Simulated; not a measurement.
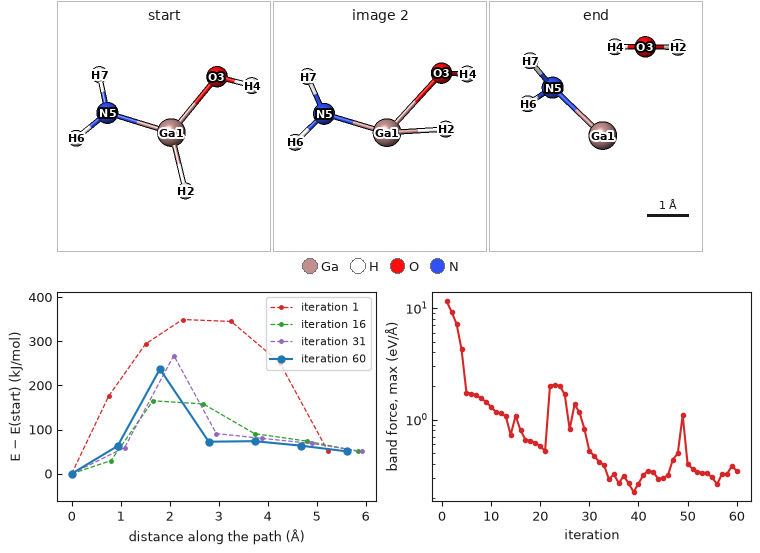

A nudged-elastic-band calculation for GaNH4O. Images are numbered from 0 (start) to 6 (end). The plot follows the band through its iterations. A ball-and-stick model, seen at a tilt.

Computed with RKS B3LYP/def2-SVP.

Input
```yaml
crystal:
  periodic: [false, false, false]
  atoms:
    - { symbol: Ga, position_ang: [0.108544, -0.275334, 0.301051] }
    - { symbol: H, position_ang: [0.027277, -0.699466, 1.799287] }
    - { symbol: O, position_ang: [1.654377, -0.0022, -0.572839] }
    - { symbol: H, position_ang: [2.446624, -0.144128, -0.04081] }
    - { symbol: "N", position_ang: [-1.331157, 0.002008, -0.761247] }
    - { symbol: H, position_ang: [-2.29518, -0.112733, -0.473774] }
    - { symbol: H, position_ang: [-1.248285, 0.279955, -1.733167] }
basis:
  gaussian: { orbitals: def2-SVP }
hamiltonian:
  xc: b3lyp
neb:
  order_check: false
  images: 5
  f_tol: 0.03
  max_iterations: 60
  max_displacement: 0.5
  optimiser: fire
  final_atoms:
    - { symbol: Ga, position_ang: [-0.63544726, 1.02184085, 0.84426115] }
    - { symbol: H, position_ang: [1.67944278, -0.83724096, 0.93342386] }
    - { symbol: O, position_ang: [1.39579211, -0.21500759, 0.24842158] }
    - { symbol: H, position_ang: [0.65383053, -0.65762807, -0.24157206] }
    - { symbol: "N", position_ang: [-1.0310244, -0.07491329, -0.74085522] }
    - { symbol: H, position_ang: [-1.97701206, -0.44153658, -0.86362884] }
    - { symbol: H, position_ang: [-0.7233817, 0.25258764, -1.66154947] }
  initial_path:
    images:
      - { positions_ang: [[0.108544, -0.275334, 0.301051], [0.027277, -0.699466, 1.799287], [1.654377, -0.0022, -0.572839], [2.446624, -0.144128, -0.04081], [-1.331157, 0.002008, -0.761247], [-2.29518, -0.112733, -0.473774], [-1.248285, 0.279955, -1.733167]] }
      - { positions_ang: [[0.06976182, -0.1898947, 0.20540375], [0.36897764, -0.50665116, 1.67545561], [1.75177607, 0.00640545, -0.25314628], [2.39341285, -0.39424635, 0.01903867], [-1.4434562, 0.00589923, -0.83063242], [-2.29801507, -0.35336064, -0.63738435], [-1.48025712, 0.47995017, -1.66023399]] }
      - { positions_ang: [[0.03097965, -0.1044554, 0.10975651], [0.71067828, -0.31383632, 1.55162422], [1.84917514, 0.0150109, 0.06654643], [2.34020171, -0.64436471, 0.07888735], [-1.5557554, 0.00979046, -0.90001784], [-2.30085014, -0.59398828, -0.80099469], [-1.71222924, 0.67994534, -1.58730098]] }
      - { positions_ang: [[-0.00780253, -0.0190161, 0.01410926], [1.05237892, -0.12102148, 1.42779283], [1.94657421, 0.02361636, 0.38623915], [2.28699056, -0.89448306, 0.13873602], [-1.6680546, 0.01368169, -0.96940326], [-2.30368521, -0.83461592, -0.96460504], [-1.94420136, 0.87994051, -1.51436797]] }
      - { positions_ang: [[-0.21701744, 0.32793622, 0.29082656], [1.2614002, -0.35976131, 1.26300318], [1.76298017, -0.05592496, 0.34029996], [1.74260389, -0.8155314, 0.01196666], [-1.4557112, -0.01584997, -0.89322058], [-2.19479416, -0.70358947, -0.9309463], [-1.53726147, 0.67082289, -1.56342847]] }
      - { positions_ang: [[-0.42623235, 0.67488853, 0.56754385], [1.47042149, -0.59850114, 1.09821352], [1.57938614, -0.13546627, 0.29436077], [1.19821721, -0.73657973, -0.1148027], [-1.2433678, -0.04538163, -0.8170379], [-2.08590311, -0.57256303, -0.89728757], [-1.13032158, 0.46170527, -1.61248897]] }
      - { positions_ang: [[-0.63544726, 1.02184085, 0.84426115], [1.67944278, -0.83724096, 0.93342386], [1.39579211, -0.21500759, 0.24842158], [0.65383053, -0.65762807, -0.24157206], [-1.0310244, -0.07491329, -0.74085522], [-1.97701206, -0.44153658, -0.86362884], [-0.7233817, 0.25258764, -1.66154947]] }
```

Launched with:
```bash
dft run input.yaml --threads 2 --pin off --max-ram 3072MiB --backend cpu --events-out ev --progress --plain --runs-dir out
```

Question: Did the band converge, and can the barrier be trusted?

Answer: The result isn't final. The band hadn't converged when the run stopped after 60 iterations. The largest component of the band force went from 12 to 0.35 eV/Å. The barrier read from it is provisional, though the highest image hardly moved in the last two iterations. The step length is far from the usual. The first iteration put the highest image at 349.4 kJ/mol. Forward barrier 237.1 kJ/mol, backward barrier 186.5 kJ/mol, with image 2 at the top; the reaction energy is +50.6 kJ/mol.

The run took 5.8 min on 2 threads of Arm Neoverse V2, with other jobs on the host, peak memory 0.16 GiB.
